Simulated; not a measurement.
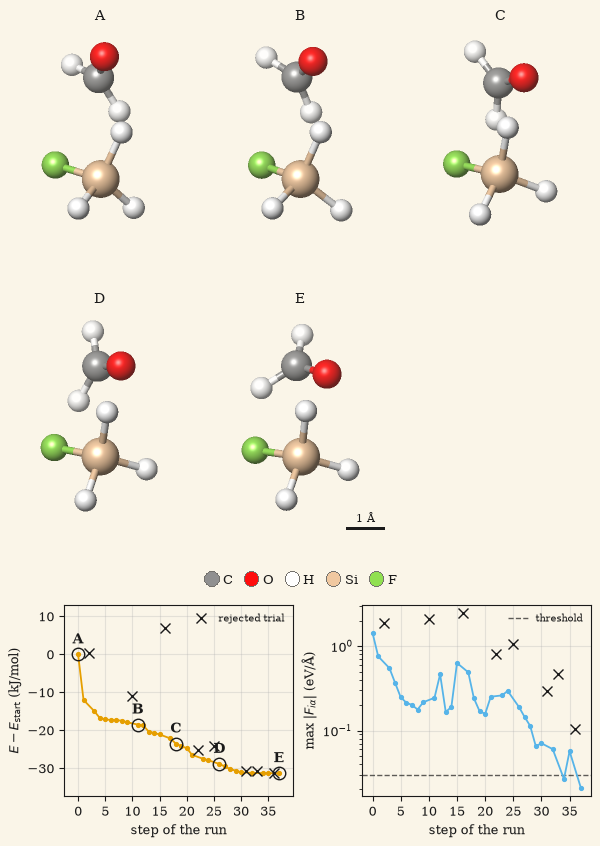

Frames of a relaxation of CH5FOSi (coarse preliminary run), marked on the history of the run. The picture is a ball-and-stick view, seen from a free direction.

Computed with RKS PBE-D4/def2-SVP. (force threshold 0.03 eV/Å; at most 250 steps)

### Describe the path.

After 29 accepted moves (37 points after the start) the energy has fallen by 31.3 kJ/mol. Largest force component: 1.4 eV/Å at the start, 0.021 eV/Å at the end. The line search rejected the trial steps at points 2, 10, 16, 22, 25, 31, 33, 36 of the run, counted from 0. The forces were under the threshold at step 34 (counted from 0), but the run went on from there. The largest move after the best rigid fit is that of an H atom, 1.57 Å. By element the largest moves are H 1.57 Å, O 1.14 Å, C 0.16 Å, Si 0.14 Å, F 0.11 Å. Near-neighbour distances that change, for instance: H–Si 1.454 → 1.506 Å, F–Si 1.610 → 1.650 Å, C–H 1.102 → 1.129 Å, C–O 1.193 → 1.214 Å. Bond angles that change, for instance: F–Si–H 103.5° → 110.2°, H–Si–H 113.8° → 108.9°, H–Si–H 112.8° → 108.8°. From step 0 to 11: an H atom moves most (0.35 Å), energy −18.5 kJ/mol. From step 11 to 18: O and H atoms move most (0.54 Å), energy −5.01 kJ/mol. From step 18 to 26: an H atom moves most (0.54 Å), energy −5.36 kJ/mol. From step 26 to 37: an H atom moves most (0.56 Å), energy −2.44 kJ/mol.

| step | E − E(0), kJ/mol | largest force component, eV/Å | note |
| --- | --- | --- | --- |
| 0 | 0.00 | 1.4307 |  |
| 1 | -11.97 | 0.7562 |  |
| 2 | 0.31 | 1.8622 | rejected |
| 3 | -14.95 | 0.5480 |  |
| 4 | -16.73 | 0.3675 |  |
| 5 | -17.11 | 0.2477 |  |
| 6 | -17.23 | 0.2137 |  |
| 7 | -17.29 | 0.2007 |  |
| 8 | -17.43 | 0.1773 |  |
| 9 | -17.84 | 0.2163 |  |
| 10 | -11.01 | 2.0995 | rejected |
| 11 | -18.47 | 0.2442 |  |
| 13 | -20.31 | 0.1658 |  |
| 14 | -20.68 | 0.1901 |  |
| 16 | 6.97 | 2.4401 | rejected |
| 17 | -22.12 | 0.4898 |  |
| 19 | -24.14 | 0.1700 |  |
| 20 | -24.67 | 0.1574 |  |
| 21 | -26.45 | 0.2516 |  |
| 23 | -27.46 | 0.2607 |  |
| 24 | -27.85 | 0.2948 |  |
| 26 | -28.83 | 0.1905 |  |
| 27 | -29.48 | 0.1451 |  |
| 28 | -30.17 | 0.1133 |  |
| 30 | -31.03 | 0.0706 |  |
| 31 | -30.80 | 0.2912 | rejected |
| 33 | -30.70 | 0.4682 | rejected |
| 34 | -31.24 | 0.0267 |  |
| 36 | -31.24 | 0.1046 | rejected |
| 37 | -31.27 | 0.0210 |  |

Limits of the set-up: the start holds two separate molecules, 2.9 Å apart at their closest, whose relative position is a soft coordinate.

Timing: the run behind this (9 atoms in its input) took 28 s (wall time) on 4 threads of Arm Neoverse V2. Command: `dft run in.yaml --threads 4 --pin off --events-out ev --progress --plain --max-ram 9574MiB`. The host was shared, so the time is rough. The program was a development build.
